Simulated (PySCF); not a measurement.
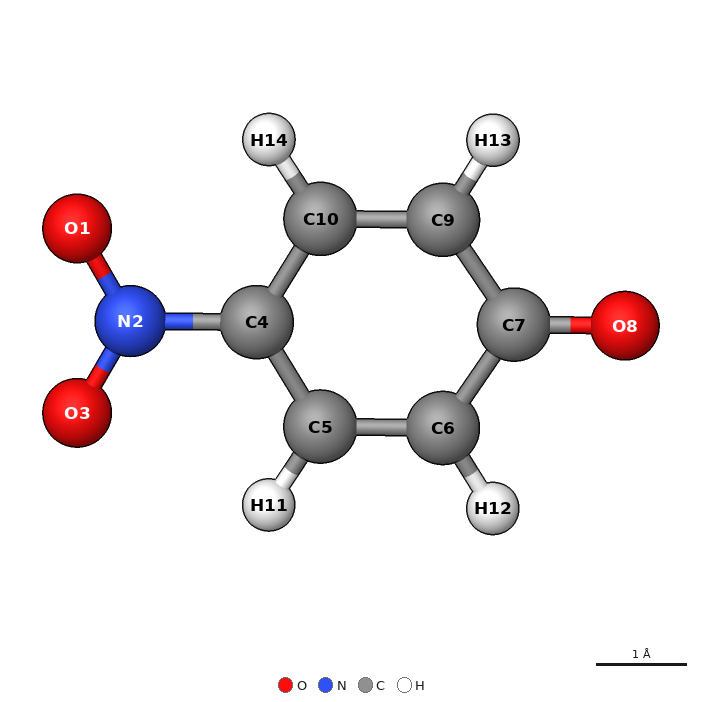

Numbered structure. The species has charge −1 and is a spin singlet. The geometry was computed by an optimisation with PBE0-D3(BJ)/def2-SVP. No frequency run is at hand to confirm it as a minimum.

What are the angles O1–N2–O3, O1–N2–C4, N2–C4–C5, C5–C4–C10, C6–C7–C9, C6–C7–O8, C5–C6–C7, C7–C6–H12, C5–C6–H12, C4–C5–C6, C4–C5–H11, C6–C5–H11?

```json
{"angle": "O1–N2–O3", "degrees": "122.0"}
{"angle": "O1–N2–C4", "degrees": "119.0"}
{"angle": "N2–C4–C5", "degrees": "120.3"}
{"angle": "C5–C4–C10", "degrees": "119.3"}
{"angle": "C6–C7–C9", "degrees": "114.0"}
{"angle": "C6–C7–O8", "degrees": "123.0"}
{"angle": "C5–C6–C7", "degrees": "122.9"}
{"angle": "C7–C6–H12", "degrees": "116.3"}
{"angle": "C5–C6–H12", "degrees": "120.9"}
{"angle": "C4–C5–C6", "degrees": "120.5"}
{"angle": "C4–C5–H11", "degrees": "117.7"}
{"angle": "C6–C5–H11", "degrees": "121.8"}
```

Run time: the PBE0-D3(BJ)/def2-SVP geometry optimisation behind this (14 atoms in its input) took 1.8 min on one thread of Arm Neoverse V1, with a peak memory of 0.64 GiB. The host was shared with other jobs.
